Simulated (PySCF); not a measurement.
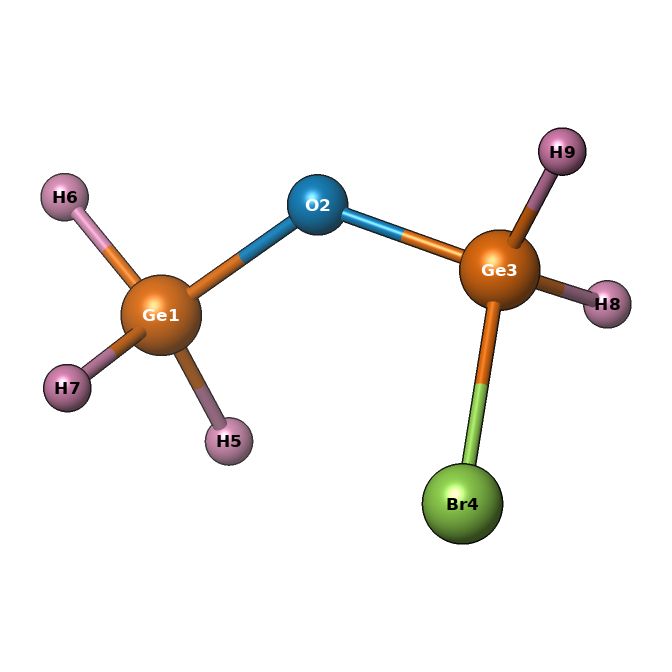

The geometry was computed by an optimisation with PBE0-D3(BJ)/def2-SVP. No frequency run is at hand to confirm it as a minimum. Properties computed with delta-SCF UKS SCAN, pcX-2 on the ionised atom, pcseg-1 elsewhere, non-relativistic (PySCF 2.14.0).

Give the core-electron binding energies (to vacuum) of O2 1s.

```
atom  level  binding energy (eV)
  O2     1s                536.9
```

The PySCF run behind this (9 atoms in its input) took 5.8 s of wall time on one thread of Arm Neoverse V1, with a peak memory of 0.33 GiB. The host was shared, so the time is rough.
